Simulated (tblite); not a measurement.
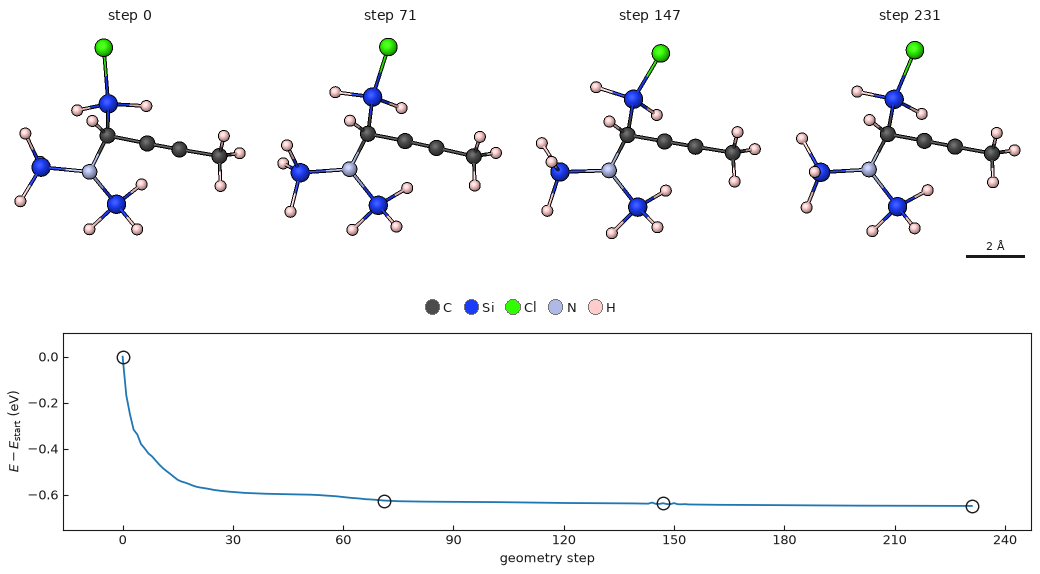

Frames of a relaxation of C₄H₁₂ClNSi₃, marked on the history of the run. The picture is a ball-and-stick view, seen at a tilt.

Method: tblite, GFN2-xTB geometry optimisation, gas phase. 

**Describe the path.**

After 231 geometry steps the energy has fallen by 0.649 eV. The atom that moves furthest after the best rigid fit is an H atom (1.78 Å). Largest moves by element: H 1.78 Å, Cl 1.13 Å, N 0.53 Å, Si 0.42 Å, C 0.33 Å. Some distances before and after: Si–Si 3.311 → 3.892 Å, C–Si 1.836 → 1.923 Å, Cl–Si 2.091 → 2.016 Å, C–Si 2.891 → 2.966 Å. Bond angles that change, for instance: Si–N–Si 114.1° → 126.0°, H–C–H 114.7° → 108.9°, C–C–N 107.0° → 112.5°. Among other motions, groups turn about C–Si by about 30°. From step 0 to 71: the Cl atom moves most (0.86 Å), energy −0.625 eV. From step 71 to 147: an H atom moves most (0.84 Å), energy −0.012 eV. From step 147 to 231: an H atom moves most (0.44 Å), energy −0.012 eV.

| step | E − E(0), eV |
| --- | --- |
| 0 | 0.0000 |
| 1 | -0.1680 |
| 2 | -0.2506 |
| 3 | -0.3176 |
| 4 | -0.3384 |
| 5 | -0.3799 |
| 6 | -0.3990 |
| 7 | -0.4203 |
| 8 | -0.4336 |
| 9 | -0.4518 |
| 10 | -0.4697 |
| 22 | -0.5710 |
| 33 | -0.5920 |
| 45 | -0.5982 |
| 57 | -0.6055 |
| 68 | -0.6214 |
| 80 | -0.6299 |
| 91 | -0.6312 |
| 103 | -0.6327 |
| 115 | -0.6354 |
| 126 | -0.6366 |
| 138 | -0.6378 |
| 150 | -0.6367 |
| 161 | -0.6439 |
| 173 | -0.6449 |
| 184 | -0.6458 |
| 196 | -0.6474 |
| 208 | -0.6480 |
| 219 | -0.6486 |
| 231 | -0.6490 |

Run time: the GFN2-xTB geometry optimisation behind this (21 atoms in its input) needed 2.9 s on one thread of Arm Neoverse V1, with a peak memory of 0.18 GiB. The host was shared with other jobs, which can slow a run.
